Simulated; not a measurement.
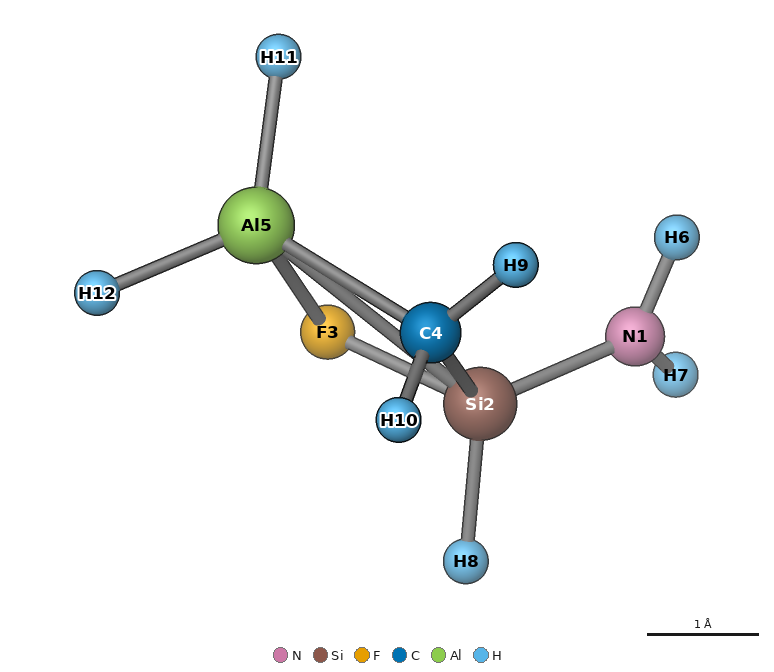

Orthographic view. Atoms fade into the background with distance from the viewer. The computed structure is the end point of a PBE0-D4/def2-TZVP optimisation. No frequency run is at hand to confirm it as a minimum.

Give the geometry as a Z-matrix, atoms in numerical order, with these reference atoms: 2 to 1; 3 to 2, 1; 4 to 2, 1, 3; 5 to 4, 2, 1; 6 to 1, 2, 3; 7 to 1, 6, 2; 8 to 2, 1, 7; 9 to 4, 2, 8; 10 to 4, 9, 2; 11 to 5, 4, 9; 12 to 5, 11, 3.

```
N  
Si   1   1.687
F    2   1.719   1   110.1
C    2   1.819   1   117.0   3  -106.1
Al   4   2.008   2    91.5   1   110.4
H    1   1.006   2   122.4   3    82.2
H    1   1.006   6   112.4   2   162.7
H    2   1.477   1   109.0   7    31.0
H    4   1.091   2   113.9   8   129.6
H    4   1.092   9   109.2   2   126.6
H    5   1.590   4   117.2   9    22.3
H    5   1.587  11   121.6   3  -114.9
```

The PBE0-D4/def2-TZVP relaxation behind this (12 atoms in its input) took 16 s (wall time) on 4 threads of AMD EPYC 9R45. The host was shared with other jobs. The program was a development build.
